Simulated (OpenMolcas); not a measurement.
## C2H6FIn (SMILES C[CH](F)[InH2]): the dipole moment, rung by rung

The species is C2H6FIn (10 atoms), meant as a singlet with charge 0. As SMILES, `C[CH](F)[InH2]`. The coordinates come from a PBE0-D4/def2-TZVP relaxation.

Quantity: the dipole moment, in D. The values are calculated.

| level | kind | program | value (D) | CPU time |
| --- | --- | --- | --- | --- |
| HF/def2-SVP (core potential) | Hartree–Fock | OpenMolcas | 2.11 | 14 s |
| SVWN5/def2-SVP (core potential) | LDA | OpenMolcas | 1.64 | 43 s |
| PBE/def2-SVP (core potential) | GGA | OpenMolcas | 1.58 | 63 s |
| revPBE/def2-SVP (core potential) | GGA | OpenMolcas | 1.57 | 61 s |
| B3LYP/def2-SVP (core potential) | global hybrid | OpenMolcas | 1.71 | 56 s |
| BHLYP/def2-SVP (core potential) | global hybrid | OpenMolcas | 1.89 | 54 s |
| M06-2X/def2-SVP (core potential) | hybrid meta-GGA | OpenMolcas | 1.82 | 65 s |
| PBE0/def2-SVP (core potential) | global hybrid | OpenMolcas | 1.74 | 53 s |

The values span 1.57 to 2.11 D. Magnitudes only. CPU times are rough (shared hosts).

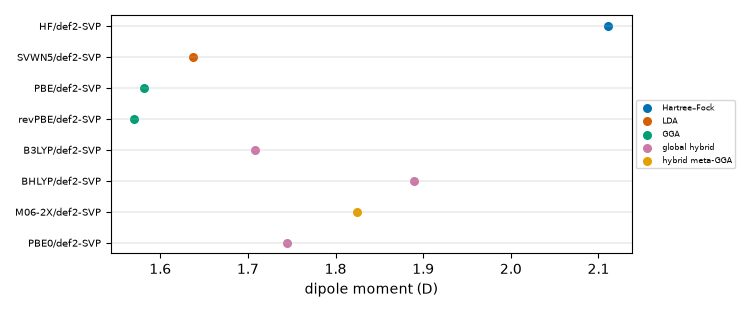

The values of the table, level by level.

Hardware used for the timed runs behind this: one thread of AMD EPYC 7R43 (Zen 3). The machines were shared with other jobs.
